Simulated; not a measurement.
Run report: LuGaP₂, single-point calculation

- system: LuGaP₂ (4 atoms in the cell)
- method: independent-particle optics of r2SCAN bands, plane waves, PAW, no spin polarisation

The structure was built on a prototype by a generator; it need not be a known phase. The geometry comes from this level: r2SCAN.

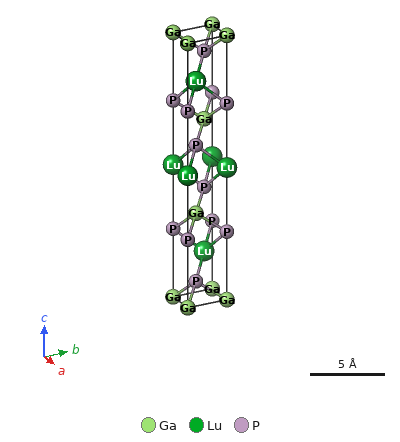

Figure 1. The structure (ball-and-stick view of the cell 3 times as large as that of the calculation, set on its symmetry axes, seen slightly off an axis). An atom can appear more than once, as a periodic image. Near neighbours in the periodic cell (some may lie outside the picture): Ga has 6 P at 2.60 Å; Lu has 6 P at 2.75 Å; P has 3 Ga at 2.60 Å and 3 Lu at 2.75 Å.

Input file
```yaml
crystal:
  lattice:
    - [1.8955336922, 1.0943868875, 6.1356261621]
    - [-1.8955336922, 1.0943868875, 6.1356261621]
    - [0.0, -2.1887737749, 6.1356261621]
  atoms:
    - { symbol: Ga, position: [1.0, 0.0, 0.0] }
    - { symbol: Lu, position: [0.5, 0.5, 0.5] }
    - { symbol: P, position: [0.2573738767, 0.2573738767, 0.2573738767] }
    - { symbol: P, position: [0.7426261233, 0.7426261233, 0.7426261233] }
kpoints:
  mp_grid: { grid: [6, 6, 6] }
hamiltonian:
  xc: r2scan
scf:
  occupations: { method: fermi_dirac, width: 0.02 }
output:
  optics:
    e_range: [0, 12]
    de: 0.05
    sigma: 0.1
    bands: { spectra_wanted_up_to: 12 }
  write_density: true
  write_potential: true
  elf: true
  volumetric_format: npy
```

Launched with:
```bash
dft run input.yaml --threads 4 --pin off --max-ram 3686MiB --backend cpu --events-out ev --progress --plain --runs-dir out
```

Output
```
basis.fft_grid_basis auto: the FFT boxes are laid along the combinations [[1, -1, 0], [0, 1, 0], [0, -1, 1]] of the cell's own vectors, 3.791, 6.514 and 3.791 Å long. The dense box has 30×48×30 points. Along the cell's own vectors, as sized, it would have 48×48×48, 2.56 times as many. Of the 12 symmetry operations that the crystal satisfies within crystal.symmetry.tolerance (time reversal apart; of a slab, those that keep its plane) the dense box along the cell's own vectors carries 12, and the one as laid loses 8 of those. basis.fft_grid_basis: typed keeps the cell's own vectors: state it where this run's energies or levels are differenced outside the engine with another run's, or held beside a run that keeps those vectors. Those combinations have planes normal to reciprocal vector 3, as the cell's own vectors have. Each planar average written beside output.write_density, output.write_potential has a row for each plane of the box: 30. The volumetric files lie along those combinations, not along the cell's own vectors: a cube or XSF file states them, and fields.json those of NumPy files.
Engine: dft, aarch64-unknown-linux-gnu
Pseudopotentials: kind: paw
Pseudopotential: Ga, paw, valence charge 13, recommended cutoff 500 eV (meta_gga), Ga.paw
Pseudopotential: Lu, paw, valence charge 25, recommended cutoff 500 eV (meta_gga), Lu.paw
Pseudopotential: P, paw, valence charge 5, recommended cutoff 500 eV (meta_gga), P.paw
Functional definition: r2SCAN
  parameter k0 = 0.174
  parameter k1 = 0.065
  parameter a1 = 4.9479
  exchange = r2scan_x(k0 = k0, k1 = k1, a1 = a1)
  correlation = r2scan_c
Crystal: 4 atoms, lattice volume = 76.368 Å³
Basis set: ecut = 500 eV, 1913 PW (Γ), FFT grids on a1−a2, a2, −a2+a3, exchange–correlation on 120×192×120 points (64 copies of the dense FFT grid, shifted against one another)
Bands: 29, of which v1, the nominal top of the filled ones, is band 24 counted from 1 (23 counted from 0)
Symmetry: 12 space group operations
Space group: R-3m (ITA 166), of the structure as read, at distance tolerance 4.2e-5 Å
k-points: 32 of 216
Non-local potential: Ga, projectors of the file, l = 0: 2, l = 1: 2, l = 2: 3, l = 3: 1
Non-local potential: Lu, projectors of the file, l = 0: 3, l = 1: 2, l = 2: 2, l = 3: 3
Non-local potential: P, projectors of the file, l = 0: 2, l = 1: 2, l = 2: 2
PAW form: soft (Blöchl's): semilocal exchange-correlation on the pseudo side does not see the compensation charge
PAW frozen core: Ga, regenerated for the run's functional (the file was generated under x = pbe(κ = 0.804, μ = 0.2195149727645171), c = pbe(β = 0.06672455060314922))
PAW frozen core: Lu, regenerated for the run's functional (the file was generated under x = pbe(κ = 0.804, μ = 0.2195149727645171), c = pbe(β = 0.06672455060314922))
PAW frozen core: P, regenerated for the run's functional (the file was generated under x = pbe(κ = 0.804, μ = 0.2195149727645171), c = pbe(β = 0.06672455060314922))
PAW one-centre angular grid: Ga, 590 points (default); XC on 160 Gauss nodes
PAW one-centre angular grid: Lu, 974 points (default); XC on 160 Gauss nodes
PAW one-centre angular grid: P, 302 points (default); XC on 160 Gauss nodes
Initial density: superposition of atomic densities (neutral atoms: chi_scale 0, normalization atom), corrected by the library's trained network
Initial wavefunctions: pseudopotential atomic-orbital guess
Functional: x = r2scan, c = r2scan; τ floored in thin density (d = 2e-4 eV/Å³)
SCF iter   1: F=—  HF=-20055.142973 eV  |F-HF|=—  |Δ(HF+E_count)|=         —  Δρ=1.07e-2  dr2=4.87e-2  dr2_τ=2.78e-2  ethr=1.77e-3  ⟨swp⟩=7.2  Hψ=4141  notcnv=0
preconditioner: auto → Resta (q_TF=auto, 2.525 Å⁻¹)  ε∞=5.5  [insulator: Δε(μ)=0.132 eV  Ē_g=13.546 eV  σ=0.020 eV  W_gap=0.75  n_scr=22 (ndim 8)  ℏωp=28.8 eV  f_vac=0.000  D(μ)=0.75/eV (n_scr^D=2)  ε∞_Penn≈5.5]
SCF iter   2: F=—  HF=-20055.193992 eV  |F-HF|=—  |Δ(HF+E_count)|=   5.10e-2  Δρ=6.27e-3  dr2=2.62e-2  dr2_τ=3.17e-3  ethr=1.01e-4  ⟨swp⟩=3.0  Hψ=2217  notcnv=0  defer=26
SCF iter   3: F=—  HF=-20055.182971 eV  |F-HF|=—  |Δ(HF+E_count)|=   1.10e-2  Δρ=4.07e-3  dr2=9.24e-3  dr2_τ=2.38e-4  ethr=5.46e-5  ⟨swp⟩=3.1  Hψ=1886  notcnv=0  defer=26
SCF iter   4: F=—  HF=-20055.183907 eV  |F-HF|=—  |Δ(HF+E_count)|=   9.37e-4  Δρ=1.09e-3  dr2=4.67e-4  dr2_τ=2.02e-5  ethr=1.92e-5  ⟨swp⟩=2.1  Hψ=1929  notcnv=0  defer=27
SCF iter   5: F=—  HF=-20055.183490 eV  |F-HF|=—  |Δ(HF+E_count)|=   4.17e-4  Δρ=3.30e-4  dr2=7.95e-5  dr2_τ=2.39e-6  ethr=9.73e-7  ⟨swp⟩=2.1  Hψ=1607  notcnv=0  defer=27
SCF iter   6: F=—  HF=-20055.183515 eV  |F-HF|=—  |Δ(HF+E_count)|=   2.55e-5  Δρ=1.59e-4  dr2=2.51e-5  dr2_τ=5.61e-7  ethr=1.66e-7  ⟨swp⟩=2.0  Hψ=1669  notcnv=0  defer=27
SCF iter   7: F=—  HF=-20055.183515 eV  |F-HF|=—  |Δ(HF+E_count)|=   1.20e-8  Δρ=4.10e-5  dr2=1.52e-6  dr2_τ=3.00e-8  ethr=5.24e-8  ⟨swp⟩=2.0  Hψ=1334  notcnv=0  defer=27
SCF iter   8: F=—  HF=-20055.183517 eV  |F-HF|=—  |Δ(HF+E_count)|=   1.61e-6  Δρ=5.37e-6  dr2=4.66e-8  dr2_τ=1.35e-9  ethr=3.16e-9  ⟨swp⟩=2.0  Hψ=1383  notcnv=0  defer=27
SCF iter   9: F=—  HF=-20055.183517 eV  |F-HF|=—  |Δ(HF+E_count)|=   8.27e-9  Δρ=1.25e-6  dr2=1.45e-9  dr2_τ=2.88e-11  ethr=9.71e-11  ⟨swp⟩=2.1  Hψ=1443  notcnv=0  defer=27
SCF iter  10: F=—  HF=-20055.183517 eV  |F-HF|=—  |Δ(HF+E_count)|=  7.20e-10  Δρ=3.32e-7  dr2=1.18e-10  dr2_τ=8.98e-12  ethr=3.02e-12  ⟨swp⟩=2.0  Hψ=1665  notcnv=0  defer=27
SCF iter  11: F=—  HF=-20055.183517 eV  |F-HF|=—  |Δ(HF+E_count)|=  1.46e-11  Δρ=7.15e-8  dr2=3.61e-12  dr2_τ=3.26e-13  ethr=1.00e-12  ⟨swp⟩=6.9  Hψ=3757  notcnv=0
SCF iter  12: F=-20055.183517 eV  HF=-20055.183517 eV  |F-HF|=7.28e-12  |Δ(HF+E_count)|=  7.28e-12  Δρ=6.95e-8  dr2=3.62e-12  dr2_τ=3.96e-13  ethr=1.00e-12  ⟨swp⟩=3.0  Hψ=2225  notcnv=0
SCF 1 converged in 12 iterations: F = -20055.183517 eV  dr2 = 3.62e-12
  greatest PAW one-centre occupation: 0.996 electrons in one spin orbital (limit 2), on the Lu atom at site 1 (counted from 0), in its partial waves of l = 0
```

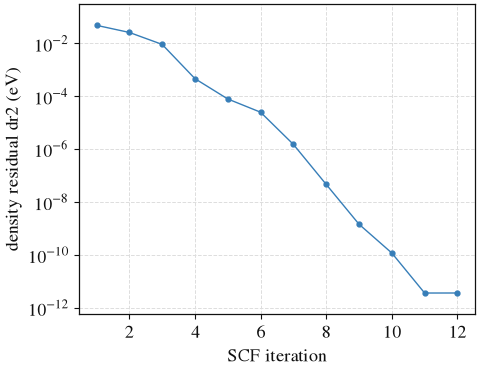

Figure 2. Convergence of the self-consistent field: density residual dr2 against the SCF iteration. The residual falls almost steadily, with no more than small rises.

```
NSCF: frozen V_eff on 32 k-points
Optics k sum: 0 of 32 k-points
Optics k sum: 2 of 32 k-points
Optics k sum: 4 of 32 k-points
Optics k sum: 5 of 32 k-points
Optics k sum: 7 of 32 k-points
Optics k sum: 8 of 32 k-points
Optics k sum: 10 of 32 k-points
Optics k sum: 12 of 32 k-points
Optics k sum: 13 of 32 k-points
Optics k sum: 15 of 32 k-points
Optics k sum: 16 of 32 k-points
Optics k sum: 18 of 32 k-points
Optics k sum: 20 of 32 k-points
Optics k sum: 21 of 32 k-points
Optics k sum: 23 of 32 k-points
Optics k sum: 24 of 32 k-points
Optics k sum: 26 of 32 k-points
Optics k sum: 28 of 32 k-points
Optics k sum: 29 of 32 k-points
Optics k sum: 31 of 32 k-points
Optics k sum: 32 of 32 k-points
Optics k sum: 0 of 32 k-points
Optics k sum: 2 of 32 k-points
Optics k sum: 4 of 32 k-points
Optics k sum: 5 of 32 k-points
Optics k sum: 7 of 32 k-points
Optics k sum: 8 of 32 k-points
Optics k sum: 10 of 32 k-points
Optics k sum: 12 of 32 k-points
Optics k sum: 13 of 32 k-points
Optics k sum: 15 of 32 k-points
Optics k sum: 16 of 32 k-points
Optics k sum: 18 of 32 k-points
Optics k sum: 20 of 32 k-points
Optics k sum: 21 of 32 k-points
Optics k sum: 23 of 32 k-points
Optics k sum: 24 of 32 k-points
Optics k sum: 26 of 32 k-points
Optics k sum: 28 of 32 k-points
Optics k sum: 29 of 32 k-points
Optics k sum: 31 of 32 k-points
Optics k sum: 32 of 32 k-points
Optics k sum: 0 of 32 k-points
Optics k sum: 2 of 32 k-points
Optics k sum: 4 of 32 k-points
Optics k sum: 5 of 32 k-points
Optics k sum: 7 of 32 k-points
Optics k sum: 8 of 32 k-points
Optics k sum: 10 of 32 k-points
Optics k sum: 12 of 32 k-points
Optics k sum: 13 of 32 k-points
Optics k sum: 15 of 32 k-points
Optics k sum: 16 of 32 k-points
Optics k sum: 18 of 32 k-points
Optics k sum: 20 of 32 k-points
Optics k sum: 21 of 32 k-points
Optics k sum: 23 of 32 k-points
Optics k sum: 24 of 32 k-points
Optics k sum: 26 of 32 k-points
Optics k sum: 28 of 32 k-points
Optics k sum: 29 of 32 k-points
Optics k sum: 31 of 32 k-points
Optics k sum: 32 of 32 k-points
Optics k sum: 0 of 32 k-points
Optics k sum: 2 of 32 k-points
Optics k sum: 4 of 32 k-points
Optics k sum: 5 of 32 k-points
Optics k sum: 7 of 32 k-points
Optics k sum: 8 of 32 k-points
Optics k sum: 10 of 32 k-points
Optics k sum: 12 of 32 k-points
Optics k sum: 13 of 32 k-points
Optics k sum: 15 of 32 k-points
Optics k sum: 16 of 32 k-points
Optics k sum: 18 of 32 k-points
Optics k sum: 20 of 32 k-points
Optics k sum: 21 of 32 k-points
Optics k sum: 23 of 32 k-points
Optics k sum: 24 of 32 k-points
Optics k sum: 26 of 32 k-points
Optics k sum: 28 of 32 k-points
Optics k sum: 29 of 32 k-points
Optics k sum: 31 of 32 k-points
Optics k sum: 32 of 32 k-points
Optics k sum: 0 of 32 k-points
Optics k sum: 2 of 32 k-points
Optics k sum: 4 of 32 k-points
Optics k sum: 5 of 32 k-points
Optics k sum: 7 of 32 k-points
Optics k sum: 8 of 32 k-points
Optics k sum: 10 of 32 k-points
Optics k sum: 12 of 32 k-points
Optics k sum: 13 of 32 k-points
Optics k sum: 15 of 32 k-points
Optics k sum: 16 of 32 k-points
Optics k sum: 18 of 32 k-points
Optics k sum: 20 of 32 k-points
Optics k sum: 21 of 32 k-points
Optics k sum: 23 of 32 k-points
Optics k sum: 24 of 32 k-points
Optics k sum: 26 of 32 k-points
Optics k sum: 28 of 32 k-points
Optics k sum: 29 of 32 k-points
Optics k sum: 31 of 32 k-points
Optics k sum: 32 of 32 k-points
output.optics: what the bands over the 49 summed would add to eps1, eps2 and the energy-loss function is held between a lower and an upper bound (8 Lanczos steps). eps1, eps2 and their loss function (loss_summed_bands) are given on every row as the summed bands alone make them. Along an axis, on a row where the two bounds hold the loss function to about 1 % of the greater of itself and 0.5 % of |1/eps|, its cell (loss_completed) is given, with the completed eps1 and eps2 that it is formed of (a cell that is left empty reads nan in the table and null in the record). The two bounds hold it so along every axis on all 240 rows up to 12.000 eV. The run works to bound the rows up to 12.000 eV and no higher ones: a peak of the loss function over that energy may be left empty with no warning. To have the run work for it, set output.optics.bands.spectra_wanted_up_to to a higher energy. perfect_screening_sum, loss_f_sum_n_eff and, beside carriers, perfect_screening_limit are those of loss_summed_bands: over the bounded function the two sums would run over rows that are not all bounded, and lack what the bands left out lay past the top of the energy grid. Bounded is said of the bands left out alone, which are those that the basis at basis.ecutwfc holds: it says nothing of that cutoff, of the k-point mesh, of what the sum inside its cells errs by (eps2_relative_error), of the factors of all_electron_strengths, nor of how far the SCF is converged. The bands left out are taken at the k-points, and what their mean over the points' cells stands off that by is in neither bound: the run's estimate of it, which the test of a row counts in, is 0.02 % of |eps| at the most among the values given; where the mean stood off by over 0.5 % the points' spread read 0.1 to 3 times that
SCF converged after 12 iterations
Free energy (F): -20055.183517 eV
Harris-Foulkes:  -20055.183517 eV  (|F-HF|=7.28e-12)
Internal energy: -20055.182573 eV  (E = F + TS)
E sigma→0 (E₀):  -20055.183045 eV
Entropy (-TS):   -0.000944 eV (-0.236 meV/atom)
Fermi energy:    11.265388 eV
--- Per-component energies (eV) ---
  E_band       = -46.562768
  E_kinetic    = 676.511640
  E_local      = -9401.820734  (includes V_loc(G=0)·N_el)
  E_nonlocal   = 1066.803905
  E_hartree    = 4077.371332
  E_xc         = -394.492080
  E_vxc        = -482.282596  (∫ρ·V_xc dr)
  E_paw        = -10543.095549  (= ΣΔE_a)
  E_vpaw       = -84.914326  (= ΣTr[D̂ρ^β])
  E_aug_tail   = -0.000026  (compensation charges beyond the density's cutoff)
  E_vtau       = 24.396904  (kinetic-family band-sum trace: ∫τ·v_τ [+ j·A + Jᵃ·Aᵃ] dr)
  E_ewald      = -5536.303832
  E_core_change = -0.157231  (= ΣΔE_core)
  E_smearing   = -0.000944  (= −TS)
  E_closure    = 0.000000  (closes the sum)
  Σ components = -20055.183517   (vs F -20055.183517, Δ=0.00e0)
--- Band table (eV; the first three rows and the last of 32) ---
  k-point 0: bands = ["-46.5019", "-16.6274", "-16.4756", "-16.4756", "-4.3683", "-4.3683", "-4.3289", "-4.3033", "-4.3033", "-1.7145", "1.0283", "4.7870", "6.3111", "6.3111", "6.3123", "6.3415", "6.3590", "6.3590", "6.3980", "9.6631", "9.6631", "11.0517", "11.0517", "11.5779", "12.8792", "13.9679", "13.9679", "14.4888", "14.6531"]
  k-point 1: bands = ["-46.5004", "-16.6183", "-16.5209", "-16.4859", "-4.3881", "-4.3631", "-4.3214", "-4.3069", "-4.2994", "-1.3420", "1.1361", "5.1645", "6.3089", "6.3192", "6.3289", "6.3456", "6.3577", "6.3642", "6.3840", "8.3046", "9.3245", "9.4729", "10.8040", "10.9905", "12.7368", "13.7091", "14.7738", "14.8474", "14.9476"]
  k-point 2: bands = ["-46.4975", "-16.6113", "-16.5985", "-16.5064", "-4.4287", "-4.3571", "-4.3206", "-4.2994", "-4.2871", "-0.3449", "1.3739", "5.2342", "6.3018", "6.3329", "6.3411", "6.3562", "6.3577", "6.3638", "6.3901", "7.0557", "7.6107", "8.6214", "9.6494", "10.7610", "12.4806", "13.2357", "14.6521", "15.8773", "15.8927"]
  k-point 31: bands = ["-46.5019", "-16.6283", "-16.4756", "-16.4756", "-4.3681", "-4.3681", "-4.3286", "-4.3031", "-4.3031", "-1.1881", "-0.1049", "6.0996", "6.3113", "6.3113", "6.3398", "6.3592", "6.3592", "6.3980", "7.5124", "8.0289", "9.6362", "9.6362", "11.2480", "11.2480", "13.5139", "13.5139", "13.7175", "14.5389", "14.8073"]
```

File rho_z.tsv
```
# z_ang	rho[e/angstrom^3]
# format = dft-planar-average/11
# lattice	1.895533692	1.094386887	6.135626162
# lattice	-1.895533692	1.094386887	6.135626162
# lattice	0.000000000	-2.188773775	6.135626162
# sites	4
# site	31	1.895533692	1.094386887	6.135626162
# site	71	0.000000000	0.000000000	9.203439243
# site	15	0.000000000	0.000000000	4.737449674
# site	15	0.000000000	0.000000000	13.669428812
0.000000	9.159628e-1
0.217145	8.401133e-1
0.434289	6.640574e-1
0.651434	4.860576e-1
0.868579	3.640734e-1
1.085724	2.997340e-1
1.302868	2.739454e-1
1.520013	2.749559e-1
1.737158	3.038093e-1
1.954302	3.695864e-1
2.171447	4.842202e-1
2.388592	6.553943e-1
2.605736	8.749777e-1
2.822881	1.107526e0
3.040026	1.290939e0
3.257171	1.361273e0
3.474315	1.290939e0
3.691460	1.107526e0
3.908605	8.749777e-1
4.125749	6.553943e-1
4.342894	4.842202e-1
4.560039	3.695864e-1
4.777183	3.038093e-1
4.994328	2.749559e-1
5.211473	2.739454e-1
5.428618	2.997340e-1
5.645762	3.640734e-1
5.862907	4.860576e-1
6.080052	6.640574e-1
6.297196	8.401133e-1
```

File optics_head.txt
```
# E[eV]	eps2_interband_xx	eps2_interband_yy	eps2_interband_zz	eps2_interband_xy	eps2_interband_xz	eps2_interband_yz	eps1_interband_xx	eps1_interband_yy	eps1_interband_zz	eps1_interband_xy	eps1_interband_xz	eps1_interband_yz	eps2_xx	eps2_yy	eps2_zz	eps2_xy	eps2_xz	eps2_yz	eps1_xx	eps1_yy	eps1_zz	eps1
# format = dft-optics/6
# intraband_term = drude
# n_periodic_directions = 3
# eps1_interband_at_0(xx yy zz xy xz yz) = 27.476652 27.476652 40.591009 0.000000 -0.000000 0.000000
# eps1_interband_at_0_completed(xx yy zz) = 27.546054 27.546054 40.660002
# k_sum = mesh_cells
# eps2_relative_error = 0.0025
# drude_weight_relative_error = 0.0612
# eps1_interband_at_0_relative_error = 0.2798
# f_sum_interband_n_eff(xx yy zz) = 23.646312 23.646312 23.387788
# f_sum_interband_n_eff_momentum_only(xx yy zz) = 21.900428 21.900428 21.686588
# fermi_ev = 11.270668
# fermi_mp_grid = 6 6 6
# fermi_mp_shift = 0 0 0
# occupation_method = fermi_dirac
# smearing_width_ev = 2e-2
# drude_damping_ev = 0e0
# drude_plasma_energy_squared_ev2(xx yy zz xy xz yz) = 4.852458 4.852458 9.677613 -0.000000 0.000000 0.000000
# drude_plasma_energy_ev(xx yy zz) = 2.202829 2.202829 3.110886
# f_sum_intraband_n_eff(xx yy zz) = 0.268757 0.268757 0.536002
# unresolved_interband_energy_squared_ev2(xx yy zz xy xz yz) = 0.000000 0.000000 0.000000 0.000000 0.000000 0.000000
# f_sum_unresolved_interband_n_eff(xx yy zz) = 0.000000 0.000000 0.000000
# f_sum_n_eff(xx yy zz) = 23.915069 23.915069 23.923790 of n_electrons = 48.000000
# loss_f_sum_n_eff(xx yy zz) = 23.915582 23.915582 23.923586
# perfect_screening_sum(xx yy zz) = 1.000000 1.000000 1.000000
# perfect_screening_sum_on_rows(xx yy zz) = 0.999922 0.999922 1.018588
# perfect_screening_limit(xx yy zz) = 1.000000 1.000000 1.000000
# the maxima of the summed bands' own loss function (the loss_summed_bands columns) are measured between the rows too: peak_sampling_summed_bands says what part of their heights the rows count for, and missed_extrema_summed_bands lists those of which they count for under four fifths, the half width
# peak_sampling_summed_bands_xx(least_part_sampled least_sampled_at_ev n_extrema n_missed) = 9.718149e-1 0.48842240987498203 15 0
# peak_sampling_summed_bands_yy(least_part_sampled least_sampled_at_ev n_extrema n_missed) = 9.718149e-1 0.4884224098749817 15 0
# peak_sampling_summed_bands_zz(least_part_sampled least_sampled_at_ev n_extrema n_missed) = 8.695635e-1 0.6458645370251279 10 0
# peak_sampling_completed and missed_extrema_completed say the same of the loss function that is bounded in the bands left out (the loss_completed columns), of its maxima between two points that are bounded alone
# peak_sampling_completed_xx(least_part_sampled least_sampled_at_ev n_extrema n_missed) = 9.652533e-1 0.4872847607962524 15 0
# peak_sampling_completed_yy(least_part_sampled least_sampled_at_ev n_extrema n_missed) = 9.652533e-1 0.4872847607962523 15 0
# peak_sampling_completed_zz(least_part_sampled least_sampled_at_ev n_extrema n_missed) = 8.220111e-1 0.6450511843984893 10 0
# n_bands = 49
# n_bands_set_by = photon_energy
# the loss_summed_bands columns' heights are not shown to be converged in n_bands (drawn for output.optics.bands)
# valid_up_to_ev = 18.907959
# evaluated_top_ev = 79.700000
# all_electron_strengths = true
# band_completion = completed
# the eps1, eps2 and loss_summed_bands columns, and eps_inf_summed_bands or eps1_interband_at_0, are the summed bands' own on every row. eps_inf is eps_inf_completed where that is given along all three axes. loss_summed_bands is the loss function of that eps1 and eps2 (beside carriers the total's).
# response = whole
# tolerance = 0.01
# method = lanczos_chains
# lanczos_steps = 8
# chains_run = together
# ended_by = wanted_rows_settled
# boundable_up_to_ev = 18.907959
# wanted_up_to_ev = 12.000000
# the run works to bound the rows up to wanted_up_to_ev and no higher ones, so that a peak of the completed columns over that energy may read nan with no warning: a higher spectra_wanted_up_to under output.optics.bands (a deck at auto types it in the place of auto) has the run work for it too
# change_inside_cells = 0.0002 (estimated)
# the bands left out are taken at the k-points, and what their mean over the points' cells stands off that by is in neither bound: this much, as a part of |eps| at the most among the values given, which the test of a row counts in (under method = linear_solves it holds an estimate of how far a sum a
# bound_at_0(xx yy zz) = bounded bounded bounded
# rows_by_bound_xx(bounded bounds_too_wide limited_by_band_error limited_by_mesh_spread above_boundable_range not_finite) = 240 0 0 0 0 0
# rows_by_bound_yy(bounded bounds_too_wide limited_by_band_error limited_by_mesh_spread above_boundable_range not_finite) = 240 0 0 0 0 0
# rows_by_bound_zz(bounded bounds_too_wide limited_by_band_error limited_by_mesh_spread above_boundable_range not_finite) = 240 0 0 0 0 0
# bounded_ranges_ev_xx = 0.050000-12.000000
# bounded_ranges_ev_yy = 0.050000-12.000000
# bounded_ranges_ev_zz = 0.050000-12.000000
```

Key numbers

- outcome: converged
- space group (tolerance 0.01 Å): R-3m (166)
- electrons treated: 48
- free energy: −20055.1835 eV
- Fermi energy: 11.265 eV
- band gap: none (metallic)
- hardware: 4 threads of Arm Neoverse V1, 24 GiB of memory available, shared host
- wall time: 3 min (CPU time 11 min)
- peak memory: 1.3 GiB

Notes

Warnings of the run: the optical spectrum is taken on partly filled bands.
